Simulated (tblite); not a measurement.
# Run report: C₅H₄ClNO, saddle-point search

C₅H₄ClNO, SMILES C=Cc1cnoc1Cl, computed with GFN2-xTB saddle search (eigenvector following) and harmonic vibrations, gas phase (tblite 0.8.0).

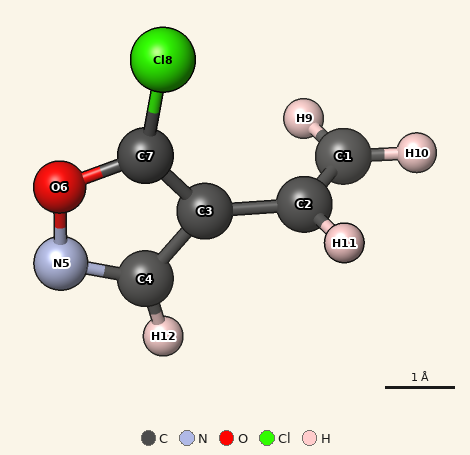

Fig. 1: The structure as given in the input (ball-and-stick view, seen at a tilt; atoms are numbered from 1 in the order of the input). Bond lengths as drawn: C–C 1.32 to 1.46 Å, C–Cl 1.69 Å, C–H 1.07 to 1.08 Å, C–N 1.30 Å, C–O 1.34 Å and N–O 1.35 Å.

## The input
```
{"job": {"xc": "GFN2-xTB", "basis": "xTB", "kind": "saddle"}, "charge": 0, "multiplicity": 1}
C     -1.979623    -0.270628     0.589907
C     -1.157239     0.221516    -0.319454
C      0.299201     0.089372    -0.235356
C      1.117995    -0.925294    -0.795471
N      2.374511    -0.729764    -0.518584
O      2.458041     0.400331     0.215907
C      1.221064     0.890298     0.390598
Cl     1.047207     2.317375     1.284584
H     -1.611447    -0.790630     1.458762
H     -3.047243    -0.168097     0.503047
H     -1.529195     0.734812    -1.197314
H      0.806727    -1.769291    -1.376625
```

The first line tells a small driver script what to run in tblite; the rest is the geometry in Å.

Launch command:
```bash
OMP_NUM_THREADS=1 python <driver script> task.json out
```

## The program's output
```
step      E/eV     max force
  0    -658.60014   0.0543
  1    -658.59997   0.0811
  2    -658.60018   0.0071
  3    -658.60017   0.0033
lowest wavenumbers (cm-1): -97.9 146.2 154.2 222.4 317.6 433.2
```

## Trajectory as extended XYZ (Å, eV, eV/Å), 4 frames, from step=0 to step=3
```
12
Properties=species:S:1:pos:R:3:forces:R:3 step=0 energy=-658.60014
C    -1.9796   -0.2706    0.5899    0.0320   0.0400  -0.0180
C    -1.1572    0.2215   -0.3195   -0.0220  -0.0020   0.0360
C     0.2992    0.0894   -0.2354   -0.0010  -0.0030  -0.0090
C     1.1180   -0.9253   -0.7955   -0.0050  -0.0060  -0.0030
N     2.3745   -0.7298   -0.5186    0.0070   0.0150  -0.0250
O     2.4580    0.4003    0.2159   -0.0050  -0.0110   0.0280
C     1.2211    0.8903    0.3906   -0.0070  -0.0060  -0.0200
Cl    1.0472    2.3174    1.2846   -0.0160  -0.0190  -0.0070
H    -1.6114   -0.7906    1.4588   -0.0120   0.0090   0.0080
H    -3.0472   -0.1681    0.5030    0.0060  -0.0100  -0.0060
H    -1.5292    0.7348   -1.1973   -0.0020   0.0030   0.0130
H     0.8067   -1.7693   -1.3766    0.0250  -0.0100   0.0030
12
Properties=species:S:1:pos:R:3:forces:R:3 step=1 energy=-658.59997
C    -1.9811   -0.2892    0.5795    0.0290  -0.0040   0.0000
C    -1.1556    0.2401   -0.3059   -0.0320   0.0110  -0.0120
C     0.3000    0.0877   -0.2347   -0.0070   0.0060  -0.0050
C     1.1163   -0.9388   -0.7771    0.0000   0.0030   0.0020
N     2.3743   -0.7358   -0.5105   -0.0020   0.0030   0.0020
O     2.4608    0.4068    0.2048   -0.0020  -0.0050  -0.0030
C     1.2249    0.9006    0.3708   -0.0030  -0.0040  -0.0040
Cl    1.0443    2.3402    1.2422    0.0000  -0.0050  -0.0040
H    -1.6207   -0.8636    1.4190   -0.0180   0.0350  -0.0510
H    -3.0474   -0.1672    0.4999    0.0070  -0.0040   0.0060
H    -1.5254    0.8161   -1.1478    0.0250  -0.0430   0.0640
H     0.8095   -1.7969   -1.3402    0.0030   0.0070   0.0050
12
Properties=species:S:1:pos:R:3:forces:R:3 step=2 energy=-658.60018
C    -1.9818   -0.2915    0.5775    0.0050   0.0030  -0.0040
C    -1.1553    0.2414   -0.3038   -0.0040  -0.0050   0.0030
C     0.3001    0.0889   -0.2334    0.0000   0.0000   0.0000
C     1.1151   -0.9388   -0.7750    0.0010   0.0010   0.0010
N     2.3735   -0.7363   -0.5104    0.0000   0.0000   0.0010
O     2.4616    0.4073    0.2030   -0.0010  -0.0010  -0.0010
C     1.2262    0.9020    0.3696   -0.0010   0.0000  -0.0010
Cl    1.0477    2.3429    1.2391    0.0000   0.0000  -0.0010
H    -1.6225   -0.8677    1.4140    0.0000   0.0000  -0.0030
H    -3.0479   -0.1699    0.4978   -0.0010   0.0010   0.0000
H    -1.5238    0.8190   -1.1421    0.0000   0.0010   0.0040
H     0.8071   -1.7972   -1.3364    0.0000   0.0000   0.0010
12
Properties=species:S:1:pos:R:3:forces:R:3 step=3 energy=-658.60017
C    -1.9817   -0.2894    0.5788    0.0000   0.0010   0.0000
C    -1.1553    0.2398   -0.3048    0.0000  -0.0020   0.0000
C     0.3000    0.0880   -0.2339    0.0000   0.0000   0.0000
C     1.1160   -0.9383   -0.7768    0.0000   0.0000   0.0000
N     2.3741   -0.7354   -0.5112    0.0000   0.0000   0.0000
O     2.4612    0.4070    0.2039    0.0000   0.0000   0.0000
C     1.2254    0.9007    0.3708    0.0000   0.0000   0.0000
Cl    1.0457    2.3403    1.2420    0.0000   0.0000   0.0000
H    -1.6222   -0.8622    1.4174    0.0010  -0.0020   0.0010
H    -3.0478   -0.1682    0.4988    0.0000   0.0010   0.0000
H    -1.5241    0.8139   -1.1452   -0.0010   0.0030  -0.0010
H     0.8088   -1.7961   -1.3396    0.0000   0.0000   0.0000
```

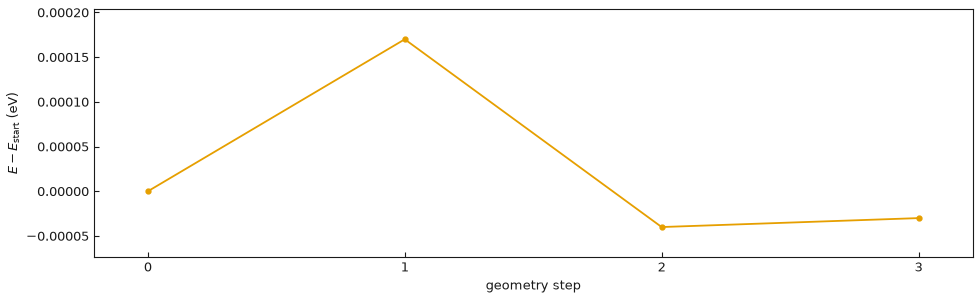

Fig. 2: Progress of the saddle-point search, step by step (steps are counted from 0).

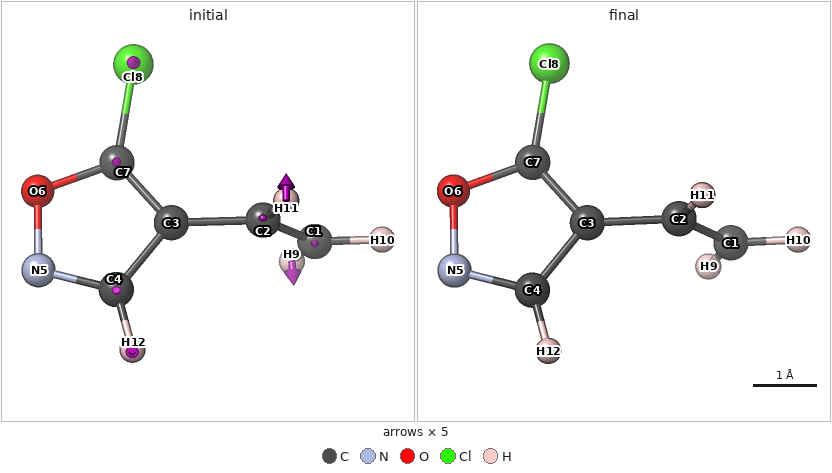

Fig. 3: Before (left) and after (right) the saddle-point search, at one scale (ball-and-stick view, seen at a tilt). The pink arrows give the displacements, magnified 5 times. H11 moves most after the best rigid fit: 0.095 Å. Largest moves by element: H 0.095 Å, Cl 0.048 Å, C 0.024 Å, O 0.014 Å, N 0.009 Å. Over 3 geometry steps the energy falls by next to nothing (0.0 eV). The largest force component goes from 0.04 to 0.003 eV/Å. (Atoms are counted from 1 in the order of the input.)

## Summary

| quantity | value |
| --- | --- |
| outcome | converged |
| total energy | −658.6002 eV |
| point group | C1 |
| hardware | 1 CPU thread, shared host |
| wall time | 4.4 s |
| peak memory | 0.18 GiB |

Hardware: one thread of Intel Xeon at 2.7 GHz. The machine was shared with other jobs.
